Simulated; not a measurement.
# S on YbZn (110), part 3 of 4

This session takes YbZn and sets out to cut and relax a (110) slab, then find where and how strongly S adsorbs.

DFT PBE, scalar-relativistic, plane waves, PAW.

## Step 6: S put at a hollow (nearest Zn) site

The input, input.yaml:

```yaml
crystal:
  lattice:
    - [3.5883750961, 0.0, 0.0]
    - [0.0, 5.0747287277, 0.0]
    - [0.0, 0.0, 24.0747287277]
  atoms:
    - { symbol: Yb, position: [0.0, 0.5, 0.353067322] }
    - { symbol: Zn, position: [0.5, 0.0, 0.353067322] }
    - { symbol: Yb, position: [0.0, 0.0, 0.4561261591] }
    - { symbol: Zn, position: [0.5, 0.5, 0.4581591572] }
    - { symbol: Yb, position: [0.0, 0.5, 0.5631341998] }
    - { symbol: Zn, position: [0.5, 0.0, 0.5572536916] }
    - { symbol: S, position: [0.5, 0.6666666667, 0.652854837] }
basis:
  ecutwfc: 420
kpoints:
  mp_grid: { grid: [8, 6, 1] }
hamiltonian:
  xc: pbe
scf:
  occupations: { method: gaussian, width: 0.1 }
output:
  forces: true
  eigenvalues: true
  write_density: true
  write_potential: true
  elf: true
  volumetric_format: npy
relax:
  adjacent_minimum: "off"
  f_tol: 0.03
  max_steps: 70
  constraints: [{ sites: [0, 1] }]
efield:
  axis: 3
  dipole_correction: true
  ramp_width: 0.04
```

Run with:

```
dft run input.yaml --threads 4 --pin off --max-ram 10240MiB --backend cpu --events-out ev --progress --plain --runs-dir out
```

The log of the run:

```text
Warning: RAYON_NUM_THREADS=4 ignored (pool sized by the plan → 4); use --threads N
Engine: dft, x86_64-unknown-linux-gnu
Pseudopotentials: kind: paw
Pseudopotential: Yb, paw, valence charge 24, recommended cutoff 420 eV (normal), Yb.paw
Pseudopotential: Zn, paw, valence charge 12, recommended cutoff 420 eV (normal), Zn.paw
Pseudopotential: S, paw, valence charge 6, recommended cutoff 420 eV (normal), S.paw
Functional definition: PBE
  parameter kappa = 0.804
  parameter beta = 0.06672455060314922
  exchange = pbe_x(kappa = kappa, mu = beta*pi^2/3)
  correlation = pbe_c(beta = beta)
Crystal: 7 atoms, lattice volume = 438.402 Å³
Basis set: ecut = 420 eV, 8531 PW (Γ), exchange–correlation on 48×72×324 points (8 copies of the dense FFT grid, shifted against one another)
Bands: 69, of which v1, the nominal top of the filled ones, is band 57 counted from 1 (56 counted from 0)
Symmetry: 2 space group operations
Space group: Pm (ITA 6), of the structure as read, at distance tolerance 7.6e-5 Å
k-points: 20 of 48 (time reversal used)
Non-local potential: Yb, projectors of the file, l = 0: 3, l = 1: 2, l = 2: 2, l = 3: 3
Non-local potential: Zn, projectors of the file, l = 0: 2, l = 1: 2, l = 2: 3, l = 3: 1
Non-local potential: S, projectors of the file, l = 0: 2, l = 1: 2, l = 2: 2
PAW form: soft (Blöchl's): semilocal exchange-correlation on the pseudo side does not see the compensation charge
PAW one-centre angular grid: Yb, 590 points (default); XC on 64 Gauss nodes
PAW one-centre angular grid: Zn, 590 points (default); XC on 64 Gauss nodes
PAW one-centre angular grid: S, 110 points (default); XC on 64 Gauss nodes
Initial density: superposition of atomic densities (neutral atoms: chi_scale 0, normalization atom), corrected by the library's trained network
Initial wavefunctions: pseudopotential atomic-orbital guess
Functional: x = pbe(κ = 0.804, μ = 0.2195149727645171), c = pbe(β = 0.06672455060314922)
SCF iter   1: F=—  HF=-52245.254179 eV  |F-HF|=—  |Δ(HF+E_count)|=         —  Δρ=8.57e-3  dr2=4.32e-1  ethr=1.77e-3  p=-0.320 e·Å  D=-1.32e-1 V/Å  ΔV_dip=3.18 eV  dr2_dipole=3.23e-2  V_vac-E_F(+/−)=6.44/3.26 eV  ⟨swp⟩=8.3  Hψ=6266  notcnv=0  defer=3
efield: sawtooth ramp at fractional position 0.9830 (placed from the atoms, in the widest stretch of the axis that holds none; the zero of the levels goes with the place), width 0.0400; the density the first Hamiltonian is built on has a dipole p = -0.320 e·Å; the dipole correction subtracts the counter field D = -1.32e-1 V/Å, which shifts the + side's vacuum level by +3.18 eV against the − side's; the planar-averaged density in the ramp window peaks in size at 4.8e-6 e/Å³
preconditioner: auto → LDOS  [metal: Δε(μ)=0.009 eV  Ē_g=8.972 eV  σ=0.100 eV  W_gap=0.05  n_scr=72 (ndim 8)  ℏωp=18.4 eV  f_vac=0.585  D(μ)=7.53/eV (n_scr^D=32)  β→1.0]
SCF iter   2: F=—  HF=-52245.449596 eV  |F-HF|=—  |Δ(HF+E_count)|=   1.95e-1  Δρ=3.62e-2  dr2=6.17e0  ethr=3.79e-4  p=-0.325 e·Å  D=-1.34e-1 V/Å  ΔV_dip=3.23 eV  dr2_dipole=3.86e-1  V_vac-E_F(+/−)=6.38/3.16 eV  ⟨swp⟩=3.0  Hψ=3034  notcnv=0  defer=80  recentre
SCF iter   3: F=—  HF=-52245.244260 eV  |F-HF|=—  |Δ(HF+E_count)|=   2.05e-1  Δρ=6.48e-3  dr2=2.48e-1  ethr=3.79e-4  p=-0.320 e·Å  D=-1.32e-1 V/Å  ΔV_dip=3.18 eV  dr2_dipole=2.22e-2  V_vac-E_F(+/−)=6.48/3.30 eV  ⟨swp⟩=3.0  Hψ=2719  notcnv=0  defer=80
SCF iter   4: F=—  HF=-52245.227636 eV  |F-HF|=—  |Δ(HF+E_count)|=   1.66e-2  Δρ=3.70e-3  dr2=6.60e-2  ethr=2.18e-4  p=-0.321 e·Å  D=-1.32e-1 V/Å  ΔV_dip=3.19 eV  dr2_dipole=4.48e-5  V_vac-E_F(+/−)=6.52/3.33 eV  ⟨swp⟩=1.1  Hψ=1602  notcnv=0  defer=20
SCF iter   5: F=—  HF=-52245.222934 eV  |F-HF|=—  |Δ(HF+E_count)|=   4.70e-3  Δρ=1.67e-3  dr2=1.62e-2  ethr=5.79e-5  p=-0.321 e·Å  D=-1.33e-1 V/Å  ΔV_dip=3.19 eV  dr2_dipole=1.60e-3  V_vac-E_F(+/−)=6.55/3.35 eV  ⟨swp⟩=1.6  Hψ=1332  notcnv=0  defer=20
SCF iter   6: F=—  HF=-52245.224261 eV  |F-HF|=—  |Δ(HF+E_count)|=   1.33e-3  Δρ=3.19e-3  dr2=5.97e-2  ethr=1.42e-5  p=-0.322 e·Å  D=-1.33e-1 V/Å  ΔV_dip=3.20 eV  dr2_dipole=3.68e-3  V_vac-E_F(+/−)=6.55/3.35 eV  ⟨swp⟩=2.0  Hψ=2299  notcnv=0  defer=20
SCF iter   7: F=—  HF=-52245.224693 eV  |F-HF|=—  |Δ(HF+E_count)|=   4.32e-4  Δρ=3.45e-3  dr2=8.07e-2  ethr=1.42e-5  p=-0.323 e·Å  D=-1.33e-1 V/Å  ΔV_dip=3.20 eV  dr2_dipole=1.01e-2  V_vac-E_F(+/−)=6.56/3.36 eV  ⟨swp⟩=1.2  Hψ=1321  notcnv=0  defer=20
SCF iter   8: F=—  HF=-52245.222469 eV  |F-HF|=—  |Δ(HF+E_count)|=   2.22e-3  Δρ=1.39e-3  dr2=1.41e-2  ethr=1.42e-5  p=-0.323 e·Å  D=-1.33e-1 V/Å  ΔV_dip=3.21 eV  dr2_dipole=1.82e-3  V_vac-E_F(+/−)=6.56/3.35 eV  ⟨swp⟩=1.3  Hψ=1331  notcnv=0  defer=20
SCF iter   9: F=—  HF=-52245.221975 eV  |F-HF|=—  |Δ(HF+E_count)|=   4.94e-4  Δρ=3.45e-4  dr2=7.31e-4  ethr=1.24e-5  p=-0.322 e·Å  D=-1.33e-1 V/Å  ΔV_dip=3.20 eV  dr2_dipole=1.33e-4  V_vac-E_F(+/−)=6.55/3.35 eV  ⟨swp⟩=1.0  Hψ=1301  notcnv=0  defer=20
SCF iter  10: F=—  HF=-52245.222132 eV  |F-HF|=—  |Δ(HF+E_count)|=   1.57e-4  Δρ=8.90e-4  dr2=4.73e-3  ethr=6.41e-7  p=-0.322 e·Å  D=-1.33e-1 V/Å  ΔV_dip=3.20 eV  dr2_dipole=2.61e-4  V_vac-E_F(+/−)=6.55/3.35 eV  ⟨swp⟩=2.0  Hψ=1843  notcnv=0  defer=24
SCF iter  11: F=—  HF=-52245.222039 eV  |F-HF|=—  |Δ(HF+E_count)|=   9.25e-5  Δρ=5.09e-4  dr2=1.70e-3  ethr=6.41e-7  p=-0.322 e·Å  D=-1.33e-1 V/Å  ΔV_dip=3.20 eV  dr2_dipole=1.21e-4  V_vac-E_F(+/−)=6.55/3.35 eV  ⟨swp⟩=1.0  Hψ=1333  notcnv=0  defer=30
SCF iter  12: F=—  HF=-52245.221998 eV  |F-HF|=—  |Δ(HF+E_count)|=   4.17e-5  Δρ=2.43e-4  dr2=5.02e-4  ethr=6.41e-7  p=-0.322 e·Å  D=-1.33e-1 V/Å  ΔV_dip=3.20 eV  dr2_dipole=6.36e-5  V_vac-E_F(+/−)=6.55/3.35 eV  ⟨swp⟩=1.0  Hψ=1318  notcnv=0  defer=31
SCF iter  13: F=—  HF=-52245.221991 eV  |F-HF|=—  |Δ(HF+E_count)|=   6.16e-6  Δρ=9.13e-5  dr2=9.47e-5  ethr=4.40e-7  p=-0.322 e·Å  D=-1.33e-1 V/Å  ΔV_dip=3.20 eV  dr2_dipole=1.29e-5  V_vac-E_F(+/−)=6.55/3.35 eV  ⟨swp⟩=1.0  Hψ=1316  notcnv=0  defer=32
SCF iter  14: F=-52245.221981 eV  HF=-52245.221994 eV  |F-HF|=1.26e-5  |Δ(HF+E_count)|=   2.22e-6  Δρ=4.17e-5  dr2=1.50e-5  ethr=1.97e-8  p=-0.322 e·Å  D=-1.33e-1 V/Å  ΔV_dip=3.20 eV  dr2_dipole=7.18e-7  V_vac-E_F(+/−)=6.55/3.35 eV  ⟨swp⟩=19.6  Hψ=15391  notcnv=0
SCF 1 converged in 14 iterations: F = -52245.221981 eV  dr2 = 1.50e-5
  Residual-converged pass: ⟨swp⟩=1.0  Hψ=1460  notcnv=0  max |occ|·‖R‖ = 7.1e-9 eV (tolerance 1.0e-8 eV)  dr2=1.50e-5  dr2_onsite=2.68e-6  max |Δocc| = 3.7e-11
relax step   1: F+E_penalty+E_count = -52245.22198106 eV  Δ(F+E_penalty+E_count) = +0.000e0 eV  max|allowed force component| = 2.535e0 eV/Å  Δτ_max = 0.0000 Å  (14 SCF iters, dr2 threshold 2.25e-5 eV, accepted)
[... from here on, the SCF cycles and remarks between the steps are left out ...]
relax step   2: F+E_penalty+E_count = -52245.96981666 eV  Δ(F+E_penalty+E_count) = -7.478e-1 eV  max|allowed force component| = 1.705e0 eV/Å  Δτ_max = 0.1950 Å  (15 SCF iters, dr2 threshold 1.00e-4 eV, accepted)
relax step   3: F+E_penalty+E_count = -52246.12735606 eV  Δ(F+E_penalty+E_count) = -1.575e-1 eV  max|allowed force component| = 1.276e0 eV/Å  Δτ_max = 0.1676 Å  (8 SCF iters, dr2 threshold 1.00e-4 eV, accepted)
relax step   4: F+E_penalty+E_count = -52246.22180054 eV  Δ(F+E_penalty+E_count) = -9.444e-2 eV  max|allowed force component| = 1.137e0 eV/Å  Δτ_max = 0.1947 Å  (10 SCF iters, dr2 threshold 1.00e-4 eV, accepted)
relax step   5: F+E_penalty+E_count = -52246.31382398 eV  Δ(F+E_penalty+E_count) = -9.202e-2 eV  max|allowed force component| = 2.067e-1 eV/Å  Δτ_max = 0.1938 Å  (28 SCF iters, dr2 threshold 1.00e-4 eV, accepted)
relax step   6: F+E_penalty+E_count = -52246.33221714 eV  Δ(F+E_penalty+E_count) = -1.839e-2 eV  max|allowed force component| = 1.541e-1 eV/Å  Δτ_max = 0.0746 Å  (14 SCF iters, dr2 threshold 2.67e-6 eV, accepted)
relax step   7: F+E_penalty+E_count = -52246.38816796 eV  Δ(F+E_penalty+E_count) = -5.595e-2 eV  max|allowed force component| = 1.796e-1 eV/Å  Δτ_max = 0.1947 Å  (19 SCF iters, dr2 threshold 1.48e-6 eV, accepted)
relax step   8: F+E_penalty+E_count = -52246.44596245 eV  Δ(F+E_penalty+E_count) = -5.779e-2 eV  max|allowed force component| = 1.589e-1 eV/Å  Δτ_max = 0.1955 Å  (15 SCF iters, dr2 threshold 1.79e-5 eV, accepted)
relax step   9: F+E_penalty+E_count = -52246.46559068 eV  Δ(F+E_penalty+E_count) = -1.963e-2 eV  max|allowed force component| = 1.107e-1 eV/Å  Δτ_max = 0.1948 Å  (12 SCF iters, dr2 threshold 1.98e-5 eV, accepted)
relax step  10: F+E_penalty+E_count = -52246.47642225 eV  Δ(F+E_penalty+E_count) = -1.083e-2 eV  max|allowed force component| = 3.325e-2 eV/Å  Δτ_max = 0.1461 Å  (11 SCF iters, dr2 threshold 5.95e-6 eV, accepted)
relax step  11: F+E_penalty+E_count = -52246.47449753 eV  Δ(F+E_penalty+E_count) = +1.925e-3 eV  max|allowed force component| = 8.494e-2 eV/Å  Δτ_max = 0.1206 Å  (22 SCF iters, rejected (line search))
relax step  12: F+E_penalty+E_count = -52246.47823316 eV  Δ(F+E_penalty+E_count) = -1.811e-3 eV  max|allowed force component| = 1.217e-2 eV/Å  Δτ_max = 0.0599 Å  (14 SCF iters, accepted)
relax step  13: F+E_penalty+E_count = -52246.47848621 eV  Δ(F+E_penalty+E_count) = -2.530e-4 eV  max|allowed force component| = 2.106e-2 eV/Å  Δτ_max = 0.0564 Å  (15 SCF iters, accepted)
WARN: The input density's exchange-correlation potential varies sharply where the density is thin. Do not read a vacuum level from v_tot or v_xc, or from such a field of the output density. On a cell that repeats whose density bears no net charge and no dipole along the vacuum's axis use v_es (v_loc + v_h of the components); under efield.dipole_correction with no amplitude use v_es + v_field, which holds any external_charges[].barrier, or the levels of the report's work_function block, which leave it out; under a non-zero efield.amplitude the vacuum is tilted and has no level; on a cell that repeats and bears such a dipole with no correction it is tilted too, and efield.dipole_correction with no amplitude gives each side of its ramp a level where efield: is served; in a cell that repeats whose density bears a net charge (total_charge, or a fill off its count) it is curved and has none; of a slab under crystal.periodic whose density bears no net charge use v_es, which has a level on each side, short of where the two are joined; of another it falls or rises all the way out and has none; of a slab beside external_charges read slab_vacuum_level instead, which it has where they leave it neutral. The grid or the basis barely resolves most such structure, and the values can differ between equally converged runs; as a rule a tighter scf.convergence.dr2_threshold does not remove it. Where the density itself ripples (under the LDA too) a higher basis.ecutwfc lessens it. The files hold the spikes' plane waves up to the density's cutoff. Files: v_tot and the like, and their columns of v_z.tsv (output.write_potential); v_xc and the like, and their columns of v_comp_z.tsv (output.write_potential_components); where files of the output density stand in their place, no point of their own thin density is over the threshold below, and this is of outcome.potential() and, of a run that writes arrays (npy), the arrays of these names. Measured: with its Gaussian average of σ = 0.25 Å subtracted twice, the exchange-correlation potential is over 0.1 eV at 11 of the grid points where the equally averaged density (valence and model cores) is under 1e-3 e/Å³, and 0.133 eV at the most among them, at an averaged density of 1.4e-7 e/Å³. See output.write_potential in the manual, Limitations
SCF converged after 15 iterations
Free energy (F): -52246.478486 eV
Harris-Foulkes:  -52246.478486 eV  (|F-HF|=3.66e-8)
Internal energy: -52246.450924 eV  (E = F + TS)
E sigma→0 (E₀):  -52246.464705 eV
Entropy (-TS):   -0.027562 eV (-3.937 meV/atom)
Fermi energy:    1.571061 eV
Dipole field:    D = -0.049170 V/Å  (p = -0.119128 e·Å, saw-weighted, corrected)
Work function:   Φ+ = 4.5310 eV   Φ− = 3.3473 eV
Levels:          The Fermi level and band energies are counted from a zero that moves with the ramp; work functions are not
--- Per-component energies (eV) ---
  E_band       = -858.795600
  E_kinetic    = 1565.236631
  E_local      = -135070.320062  (includes V_loc(G=0)·N_el)
  E_nonlocal   = 3501.608055
  E_hartree    = 65411.698873
  E_xc         = -1000.687176
  E_vxc        = -855.480326  (∫ρ·V_xc dr)
  E_paw        = -28129.964325  (= ΣΔE_a)
  E_vpaw       = -819.016873  (= ΣTr[D̂ρ^β])
  E_aug_tail   = -0.001073  (compensation charges beyond the density's cutoff)
  E_efield     = 0.002929  (sawtooth field / dipole correction)
  E_vefield    = -4.215615  (∫n·V_field dr)
  E_ewald      = 41475.975224
  E_smearing   = -0.027562  (= −TS)
  E_closure    = 0.000000  (closes the sum)
  Σ components = -52246.478486   (vs F -52246.478486, Δ=0.00e0)
--- Forces (eV/Å), atoms counted from 1 ---
  atom   1  Yb     0.00000000    -0.00615906    -0.00766391
  atom   2  Zn    -0.00000000     0.00375885    -0.00623087
  atom   3  Yb     0.00000000     0.00804992     0.01053987
  atom   4  Zn     0.00000000    -0.00651010     0.00639164
  atom   5  Yb    -0.00000000    -0.01481123    -0.00265182
  atom   6  Zn    -0.00000000     0.02106026     0.00522336
  atom   7  S     -0.00000000    -0.00537871    -0.00561314
  max |Σ_I F_I| component: 9.93e-6 eV/Å
--- Band table (eV; the first three rows and the last of 20) ---
  k-point 0: bands = ["-50.0889", "-49.9534", "-49.8815", "-22.5515", "-22.4869", "-22.4333", "-22.3575", "-22.3325", "-22.2392", "-22.2232", "-22.2161", "-22.0822", "-11.0143", "-5.7867", "-5.6933", "-5.6044", "-5.5754", "-5.5748", "-5.5421", "-5.4995", "-5.4907", "-5.4872", "-5.4524", "-5.4428", "-5.3697", "-5.3506", "-5.2815", "-5.2693", "-5.0824", "-3.7414", "-2.3915", "-1.4436", "-0.3230", "0.0265", "0.8477", "0.9675", "1.0509", "1.1077", "1.1352", "1.1384", "1.1390", "1.1493", "1.1526", "1.1610", "1.1887", "1.1922", "1.2052", "1.2234", "1.2234", "1.2304", "1.2503", "1.2634", "1.2739", "1.2975", "1.3503", "1.4541", "1.5867", "1.9703", "2.1650", "2.7363", "3.0085", "3.1437", "3.8169", "4.2376", "4.7378", "5.0556", "5.2304", "5.5707", "5.8363"]
[... 3 lines left out ...]
--- Relaxed structure (13 steps of the walk, 12 accepted, 0 SCFs on fresh bases) ---
  F+E_penalty+E_count = -52246.47848621 eV   max|allowed force component| = 2.106e-2 eV/Å
  atoms:
    - { symbol: Yb, position: [0.0, 0.5000000000000001, 0.353067322] }
    - { symbol: Zn, position: [0.5, 0.0, 0.353067322] }
    - { symbol: Yb, position: [7.048245914863647e-19, 0.004489064243320021, 0.45293714363269827] }
    - { symbol: Zn, position: [0.5, 0.5028032142258648, 0.46490719611768916] }
    - { symbol: Yb, position: [-2.568885722035902e-17, 0.33638634095260855, 0.5930334306041904] }
    - { symbol: Zn, position: [0.5, -0.16004573520826298, 0.5472986221325996] }
    - { symbol: S, position: [0.5, 0.6597432969045284, 0.6352037737510651] }
```

Wall time 1.7 min (4 threads of AMD EPYC 9R45 (Zen 5), shared host); peak memory 1.3 GiB.

Relaxation path:

```
step  E - E(step 1) (eV/cell)  largest force component (eV/Å)
   1                   0.0000                          2.5348
   2                  -0.7478                          1.7046
   3                  -0.9054                          1.2760
   4                  -0.9998                          1.1374
   5                  -1.0918                          0.2067
   6                  -1.1102                          0.1541
   7                  -1.1662                          0.1796
   8                  -1.2240                          0.1589
   9                  -1.2436                          0.1107
  10                  -1.2544                          0.0333
  11                  -1.2525                          0.0849
  12                  -1.2563                          0.0122
  13                  -1.2565                          0.0211
```

Step 1 is the start. Step 11 was tried and not accepted.

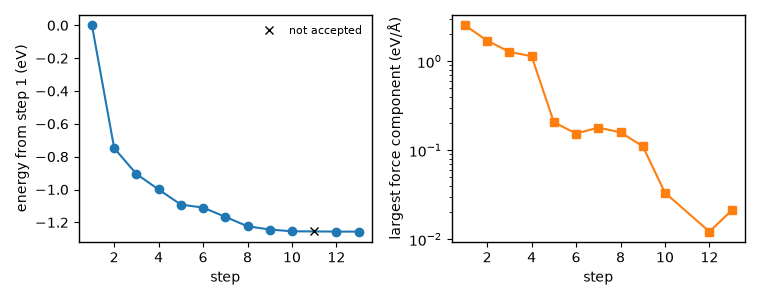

Energy and largest force along the relaxation.

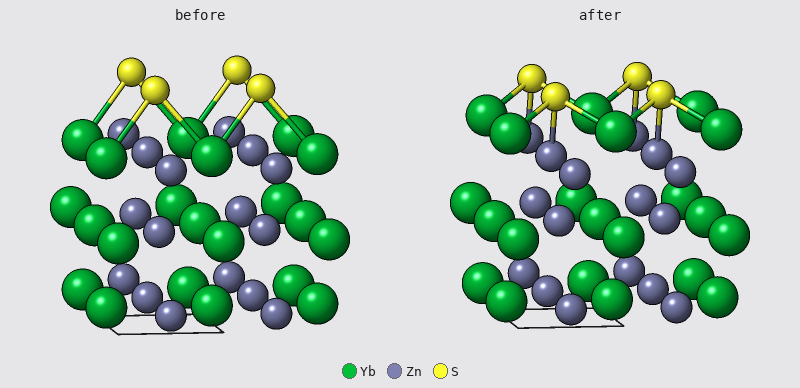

Before and after, at one scale.

From the log: work function 4.53 eV (top face), 3.35 eV (bottom face); dipole along +c -0.119 e·Å per cell.

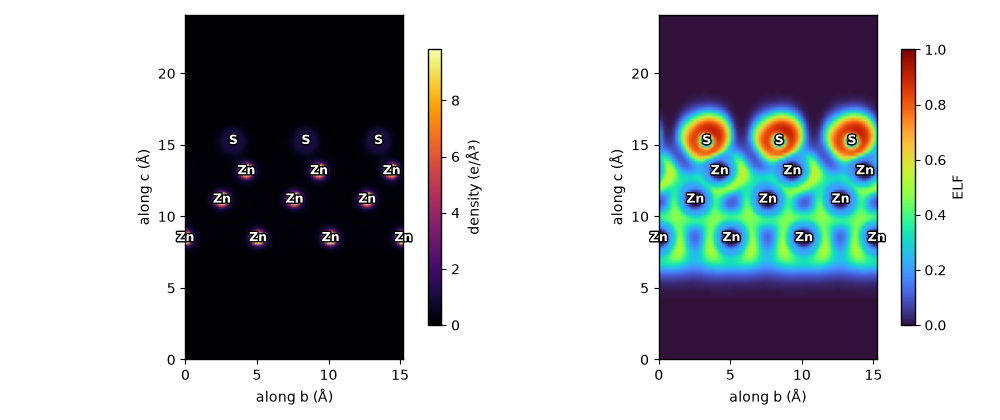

Density (left) and ELF (right) in a lattice plane of the grid's cell (edges 5.07 and 24.07 Å, at 0.500 of the third edge), which holds Zn and S. Only atoms in the plane are labelled; the density scale stops at 9.81 e/Å³. Both are smooth fields of the valence electrons: close to the nuclei they are not physical.

The highest ELF values outside the cores: 0.91 beside S, off the lines to its neighbours, 0.8 Å from S; 0.57 beside Zn, off the lines to its neighbours, 1.6 Å from Zn; 0.48 between the atoms, 1.7 Å from Zn.

## Step 7: Variant: dr2_threshold 1.0e-11

The input, input.yaml:

```yaml
crystal:
  lattice:
    - [3.5883750961, 0.0, 0.0]
    - [0.0, 5.0747287277, 0.0]
    - [0.0, 0.0, 24.0747287277]
  atoms:
    - { symbol: Yb, position: [0.0, 0.5, 0.353067322] }
    - { symbol: Zn, position: [0.5, 0.0, 0.353067322] }
    - { symbol: Yb, position: [0.0, 0.0044890642, 0.4529371436] }
    - { symbol: Zn, position: [0.5, 0.5028032142, 0.4649071961] }
    - { symbol: Yb, position: [0.0, 0.336386341, 0.5930334306] }
    - { symbol: Zn, position: [0.5, -0.1600457352, 0.5472986221] }
    - { symbol: S, position: [0.5, 0.6597432969, 0.6352037738] }
basis:
  ecutwfc: 420
kpoints:
  mp_grid: { grid: [8, 6, 1] }
hamiltonian:
  xc: pbe
scf:
  occupations: { method: gaussian, width: 0.1 }
  convergence: { dr2_threshold: 1.0e-11 }
output:
  forces: true
  eigenvalues: true
efield:
  axis: 3
  dipole_correction: true
  ramp_width: 0.04
```

Run with:

```
dft run input.yaml --threads 4 --pin off --max-ram 10240MiB --backend cpu --events-out ev --progress --plain --runs-dir out
```

The log of the run (excerpt; [...] marks lines left out):

```text
Warning: RAYON_NUM_THREADS=4 ignored (pool sized by the plan → 4); use --threads N
[...]
[... 5 set-up lines as earlier in the session ...]
[...]
Crystal: 7 atoms, lattice volume = 438.402 Å³
[...]
--- Forces (eV/Å), atoms counted from 1 ---
  atom   1  Yb     0.00000000    -0.00615911    -0.00766403
  atom   2  Zn    -0.00000000     0.00375868    -0.00622910
  atom   3  Yb     0.00000000     0.00805469     0.01055251
  atom   4  Zn     0.00000000    -0.00651121     0.00639774
  atom   5  Yb    -0.00000000    -0.01480839    -0.00265157
  atom   6  Zn    -0.00000000     0.02106342     0.00521989
  atom   7  S     -0.00000000    -0.00539787    -0.00562348
[...]
--- Band table (eV; the first three rows and the last of 20) ---
[...]
```

Wall time 9.1 s (4 threads of AMD EPYC 9R45 (Zen 5), shared host); peak memory 1.1 GiB.

| run | ending | energy change | gap (eV) | force (eV/Å) | cycles | time |
| --- | --- | --- | --- | --- | --- | --- |
| step 6 | converged | 0 | 0.00 | 0.02 | - | 1.7 min |
| variant | converged | 0.0 meV/atom | 0.00 | 0.02 | 28 | 9.1 s |

With the changed convergence setting the energy agrees within 0.5 meV/atom.

[end of part 3 of 4]
